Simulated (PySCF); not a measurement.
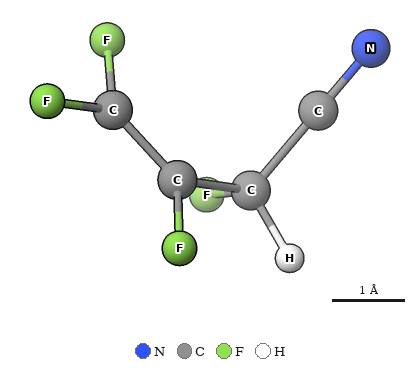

Fig. 1: The structure (ball-and-stick view, seen at a tilt). Bond lengths as drawn: C–C 1.33 to 1.51 Å, C–F 1.32 to 1.37 Å, C–H 1.10 Å and C–N 1.14 Å.

## Run report: C$_{4}$HF$_{4}$N, NMR shielding calculation

System: C$_{4}$HF$_{4}$N.
Method: GIAO BLYP/6-31++G** NMR shielding, non-relativistic, gas phase (PySCF 2.14.0).

The geometry comes from this level: GFN2-xTB. It belongs to a series of runs on one base structure; here: BLYP/6-31++G**; conv 1e-06. Figures and captions count atoms from 1; the log counts them from 0 in places.

## The program's output
```
final grid: 107616 points
cycle   1  E = -606.8488160303  dE =  1.488e+00  |g| = 8.823e-01  |ddm| = 4.778e+00
cycle   2  E = -606.0467118947  dE =  8.021e-01  |g| = 2.207e+00  |ddm| = 3.167e+00
cycle   3  E = -606.9624334551  dE = -9.157e-01  |g| = 3.806e-01  |ddm| = 2.365e+00
cycle   4  E = -606.9885909010  dE = -2.616e-02  |g| = 1.572e-01  |ddm| = 4.862e-01
cycle   5  E = -606.9933794251  dE = -4.789e-03  |g| = 5.389e-02  |ddm| = 1.940e-01
cycle   6  E = -606.9939200352  dE = -5.406e-04  |g| = 1.962e-02  |ddm| = 8.940e-02
cycle   7  E = -606.9939835750  dE = -6.354e-05  |g| = 6.996e-03  |ddm| = 3.725e-02
cycle   8  E = -606.9939960438  dE = -1.247e-05  |g| = 2.058e-03  |ddm| = 1.291e-02
cycle   9  E = -606.9939969610  dE = -9.171e-07  |g| = 3.222e-04  |ddm| = 3.009e-03
converged SCF energy = -606.9939969610

GIAO shielding tensors (ppm)
atom      isotropic    diamagn.    paramagn.     s11        s22        s33       span
  0 N       -0.969     317.732    -318.701   -150.454   -118.845    266.392    416.846
  1 C       89.918     272.954    -183.036    -11.924     -5.653    287.330    299.255
  2 C      113.194     240.083    -126.889     84.308    102.613    152.661     68.353
  3 F      363.280     462.903     -99.624    295.934    387.077    406.829    110.895
  4 C       62.237     243.292    -181.055     30.802     60.630     95.279     64.477
  5 F      346.258     466.983    -120.725    296.962    365.583    376.229     79.267
  6 C       33.794     244.398    -210.604    -11.765     45.792     67.356     79.120
  7 F      271.879     473.998    -202.119    259.468    270.435    285.734     26.266
  8 F      258.265     469.926    -211.660    227.977    266.973    279.847     51.870
  9 H       25.797      24.219       1.577     24.099     24.881     28.410      4.311
```

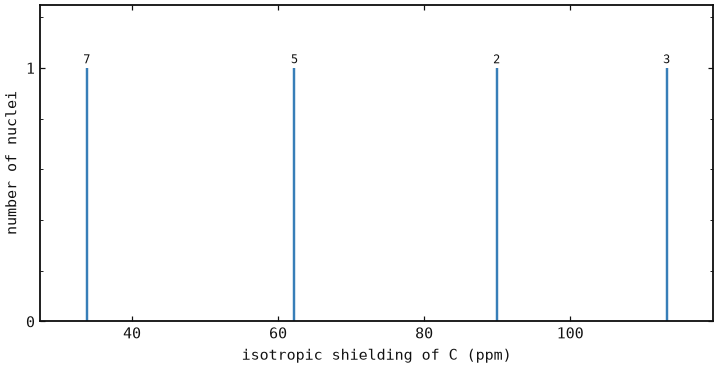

Fig. 2: Isotropic shieldings of the carbon nuclei in this fixed geometry, labelled by atom number; shielding grows to the right, so chemical shift grows to the left. The least shielded is C7 (33.8 ppm), the most shielded C3 (113.2 ppm).

The run was set up as follows.

## Input
```
{"job": {"kind": "nmr", "xc": "BLYP", "basis": "6-31++G**", "pop": false, "scf": {"conv": 1e-06}}, "charge": 0, "multiplicity": 1}
N      0.690153     2.367585    -1.192877
C      0.675307     1.241749    -1.015718
C      0.663490    -0.197134    -0.769028
F     -0.095587    -0.832190    -1.722912
C      0.128461    -0.489659     0.612866
F      1.004892    -1.049456     1.460725
C     -1.117380    -0.242099     1.011130
F     -2.025456     0.317086     0.238730
F     -1.602102    -0.517119     2.202724
H      1.687105    -0.594108    -0.848167
```

The first line tells a small driver script what to run in PySCF; the rest is the geometry in Å.

Launched with:
```bash
OMP_NUM_THREADS=1 python <driver script> task.json out
```

## Key numbers

```tsv
quantity	value
outcome	converged
total energy	−606.993997 hartree
HOMO	−6.86 eV
LUMO	−2.37 eV
dipole moment	2.34 D
isotropic shielding, N	−1.0 ppm
isotropic shielding, C	33.8 to 113.2 ppm
isotropic shielding, F	258.3 to 363.3 ppm
isotropic shielding, H	25.8 ppm
hardware	1 CPU thread, shared host
wall time	58 s
peak memory	0.67 GiB
```

## Remarks

Settings noted for this run: BLYP/6-31++G**; conv 1e-06.

Hardware used: one thread of AMD EPYC. The machine was shared with other jobs.
